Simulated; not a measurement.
# Electrostatic potential of two layers of Ti₂C(OH)₂ MXene

Two layers of Ti₂C(OH)₂ MXene between vacuum on both sides (PBE-D4, 24 × 24 k-points in the plane). The curve is the electrostatic potential energy of an electron, averaged over planes parallel to the surface; zero is the Fermi level.

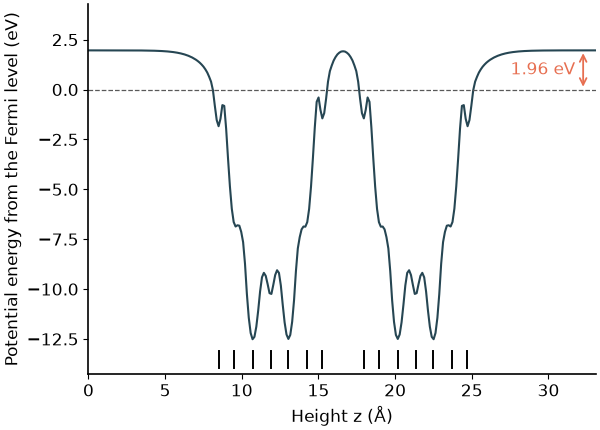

Away from the layers the potential is flat, and its height above the Fermi level is the work function: 1.96 eV on both faces. The ticks at the foot mark the 14 atomic layers, 16.2 Å from the first to the last. Near the atoms the curve depends on how their cores are smoothed; only its flat parts count here. The sheet is a model: the run doesn't tell whether it can be made.

Values given without a source come from calculations.

The run (SCF and DOS, PBE-D4, Ti2H2CO2, 14 atoms, k-mesh 24×24×1, cutoff 600 eV) took 1.8 min on 4 threads of Arm Neoverse V1, shared host.
